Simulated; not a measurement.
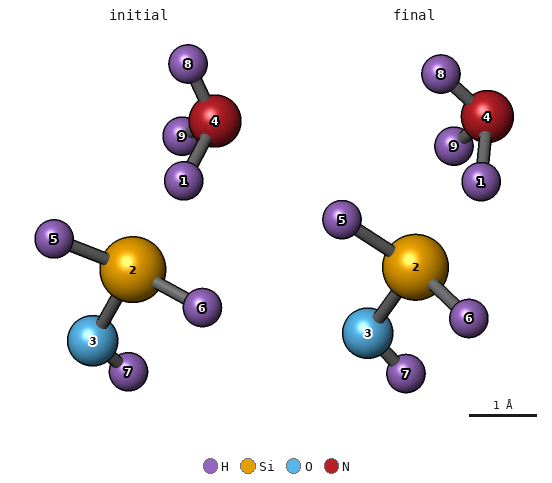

The structure of SiNH$_{6}$O (multiplicity 2) before (left) and after (right) a constrained relaxation, at one scale.

The picture is a ball-and-stick view, seen from a free direction.

The reaction that was planned forms H1–N4 and breaks H1–Si2 (atoms numbered from 1 in input order).

Theory: UKS PBE0-D4/def2-SVP.

Input
```yaml
crystal:
  periodic: [false, false, false]
  atoms:
    - {symbol: H, position_ang: [-0.268900, -0.407500, 0.667300]}
    - {symbol: Si, position_ang: [0.305000, 1.142200, -0.213800]}
    - {symbol: O, position_ang: [0.362500, 0.741700, -1.792500]}
    - {symbol: N, position_ang: [-0.644900, -1.589800, 1.172800]}
    - {symbol: H, position_ang: [1.693400, 1.443600, 0.074400]}
    - {symbol: H, position_ang: [-0.671700, 2.188300, 0.051200]}
    - {symbol: H, position_ang: [-0.404900, 0.461000, -2.281900]}
    - {symbol: H, position_ang: [0.047000, -1.742600, 1.902300]}
    - {symbol: H, position_ang: [-0.417500, -2.237000, 0.420200]}
basis:
  gaussian: {orbitals: def2-SVP}
magnetization: {spin_polarized: true, initial_magnetization: 1}
hamiltonian: {xc: pbe0, dispersion: d4}
relax: {f_tol: 0.04, max_steps: 150, escape_saddle: false, constraints: [{distance: [0, 3]}, {distance: [0, 1]}]}
```

Launched with:
```bash
dft run in.yaml --threads 4 --pin off --events-out ev --progress --plain --max-ram 9574MiB
```

> What changed between the two?

The largest move after the best rigid fit is that of H8, 0.39 Å. Largest moves by element: H 0.39 Å, O 0.19 Å, Si 0.14 Å, N 0.09 Å. Near-neighbour distances that change, for instance: Si2–H6 1.456 → 1.503 Å, Si2–H5 1.450 → 1.491 Å, Si2–O3 1.630 → 1.671 Å, N4–H8 1.017 → 1.029 Å. Bond angles that change, for instance: H5–Si2–H6 117.2° → 110.3°, Si2–O3–H7 122.8° → 116.4°, H1–N4–H9 102.7° → 98.8°. Over 11 geometry steps the energy falls by 0.153 eV. The largest force component left free by the constraints goes from 1.1 to 0.039 eV/Å. The forces were under the threshold at step 5 (counted from 0), but the run went on from there.

Run time: the PBE0-D4/def2-SVP run behind this (9 atoms in its input) took 14 s of wall time on 4 threads of Arm Neoverse V1. The host was shared, so the time is rough. The program was a development build.
